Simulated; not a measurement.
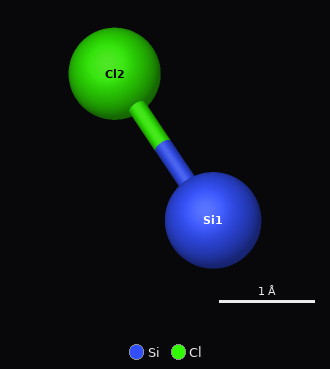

*The input geometry (ball-and-stick view, seen at an oblique angle; atoms are numbered from 1 in the order of the input).*

Bond lengths as drawn: Cl–Si 2.08 Å.

Geometry relaxation of SiCl

SiCl, multiplicity 2, computed with r2SCAN/def2-SVP, UKS.

Figures and captions count atoms from 1; the log counts them from 0 in places.

### Input
```yaml
crystal:
  periodic: [false, false, false]
  atoms:
    - {symbol: Si, position_ang: [-0.548300, 0.570970, -0.233910]}
    - {symbol: Cl, position_ang: [1.275420, 0.352820, 0.736230]}
basis:
  gaussian:
    orbitals: def2-SVP
hamiltonian:
  xc: {name: r2SCAN}
magnetization:
  spin_polarized: true
  initial_magnetization: 1
relax: {}
```

Launch command:
```bash
dft run molecule.yaml --threads 1 --pin off --max-ram 3480MiB --events-out events.jsonl --progress --plain --runs-dir runs
```

### What the program printed
```
The last accepted step is kept in runs//last_step.txt (removed where the run ends without a failure and the disk answers)
Functional definition: r2SCAN
  name "r2SCAN"
  parameter k0 = 0.174
  parameter k1 = 0.065
  parameter a1 = 4.9479
  exchange = r2scan_x(k0 = k0, k1 = k1, a1 = a1)
  correlation = r2scan_c
391 factors; their error is unknown
mean field evaluation 1: about -20391.1253 eV, gradient 5.5e0 eV
mean field evaluation 2: about -20390.9763 eV, gradient 7.5e0 eV
mean field evaluation 4: about -20391.3224 eV, gradient 4.1e-1 eV
mean field evaluation 8: about -20391.2824 eV, gradient 4.6e-3 eV
mean field evaluation 16: about -20391.2818 eV, gradient 1.5e-1 eV
mean field -20391.28235881 eV, -749.3658049788 hartree, gradient 5.7e-5 eV, S^2 0.757124; 1 other end points of the search recorded, 0 dependent functions left out
the calculation of the forces begins
reference -20391.28236555 eV, -749.3658052264 hartree; 16, 15 occupied and 20, 21 virtual orbitals, 391 factors
relax step   1: F+E_penalty+E_count = -20391.28235881 eV  Δ(F+E_penalty+E_count) = +0.000e0 eV  max|allowed force component| = 1.955e-1 eV/Å  Δτ_max = 0.0000 Å  (50 SCF iters, accepted)
these checks for a lower state are left out or cut short: starts, cluster_reference, orbital_swaps, neighbouring_geometries, increment
391 factors; their error is unknown
mean field -20391.28380166 eV, -749.3658580025 hartree, gradient 1.0e-5 eV, S^2 0.757121; 0 other end points of the search recorded, 0 dependent functions left out
the calculation of the forces begins
reference -20391.28380839 eV, -749.3658582498 hartree; 16, 15 occupied and 20, 21 virtual orbitals, 391 factors
relax step   2: F+E_penalty+E_count = -20391.28380166 eV  Δ(F+E_penalty+E_count) = -1.443e-3 eV  max|allowed force component| = 2.641e-2 eV/Å  Δτ_max = 0.0057 Å  (34 SCF iters, accepted)
these checks for a lower state are left out or cut short: starts, cluster_reference, orbital_swaps, neighbouring_geometries, increment
391 factors; their error is unknown
mean field evaluation 32: about -20391.3252 eV, gradient 6.8e-2 eV
mean field -20391.28382942 eV, -749.3658590226 hartree, gradient 6.7e-5 eV, S^2 0.757121; 0 other end points of the search recorded, 0 dependent functions left out
the calculation of the forces begins
reference -20391.28383615 eV, -749.3658592699 hartree; 16, 15 occupied and 20, 21 virtual orbitals, 391 factors
relax step   3: F+E_penalty+E_count = -20391.28382942 eV  Δ(F+E_penalty+E_count) = -2.776e-5 eV  max|allowed force component| = 9.175e-4 eV/Å  Δτ_max = 0.0009 Å  (24 SCF iters, accepted)
```

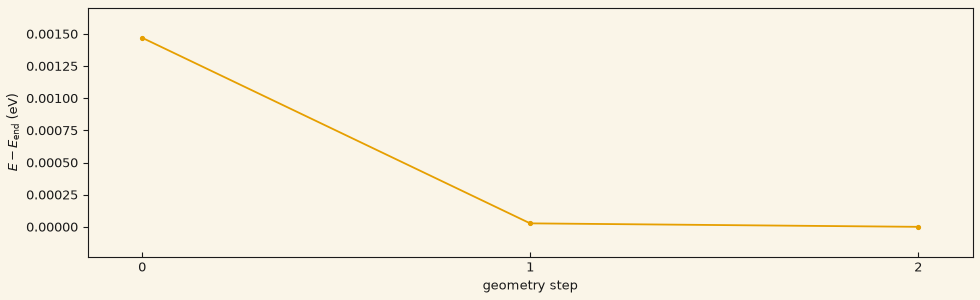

*Progress of the relaxation, step by step (the first geometry is step 0 here and step 1 in the log).*

The largest moves after the best rigid fit, 0.007 Å, are those of Si1 and Cl2. Largest moves by element: Si 0.007 Å, Cl 0.007 Å. Among the contacts that change: Si1–Cl2 2.077 → 2.090 Å. After 2 geometry steps the energy has fallen by 0.001 eV. Largest force component: 0.2 eV/Å at the start, 0.00092 eV/Å at the end. (Atoms are counted from 1 in the order of the input.)

```
391 factors; their error is unknown
mean field -20391.28382942 eV, -749.3658590226 hartree, gradient 6.7e-5 eV, S^2 0.757121; 2 other end points of the search recorded, 0 dependent functions left out
the calculation of the forces begins
reference -20391.28383615 eV, -749.3658592699 hartree; 16, 15 occupied and 20, 21 virtual orbitals, 391 factors
Total energy: -20391.28383615 eV, -749.3658592699 hartree
Atom 0 at    -0.554129     0.571667    -0.237011 Å, force    -0.000918     0.000110    -0.000488 eV/Å
Atom 1 at     1.281249     0.352123     0.739331 Å, force     0.000918    -0.000110     0.000488 eV/Å
Dipole moment:    -0.140639     0.016823    -0.074814 e Å
```

### Trajectory as extended XYZ (Å, eV, eV/Å), 3 frames, from step=1 to step=3
```
2
Properties=species:S:1:pos:R:3:forces:R:3 step=1 energy=-20391.28236
Si   -0.5483    0.5710   -0.2339   -0.1955   0.0234  -0.1040
Cl    1.2754    0.3528    0.7362    0.1955  -0.0234   0.1040
2
Properties=species:S:1:pos:R:3:forces:R:3 step=2 energy=-20391.28380
Si   -0.5533    0.5716   -0.2366   -0.0264   0.0032  -0.0141
Cl    1.2805    0.3522    0.7389    0.0264  -0.0032   0.0141
2
Properties=species:S:1:pos:R:3:forces:R:3 step=3 energy=-20391.28383
Si   -0.5541    0.5717   -0.2370   -0.0009   0.0001  -0.0005
Cl    1.2812    0.3521    0.7393    0.0009  -0.0001   0.0005
```

### Key numbers

| quantity | value |
| --- | --- |
| outcome | converged |
| total energy | −749.365859 hartree |
| basis functions | 36 |
| largest force | 0.001 eV/Å |
| ⟨S²⟩ | 0.757 |
| SCF solution under orbital rotations | stable |
| dipole moment | 0.77 D |
| hardware | 1 thread of Intel Xeon (Sapphire Rapids), 32 GiB of memory available, shared host |
| wall time | 4.8 s |
| peak memory | 0.14 GiB |
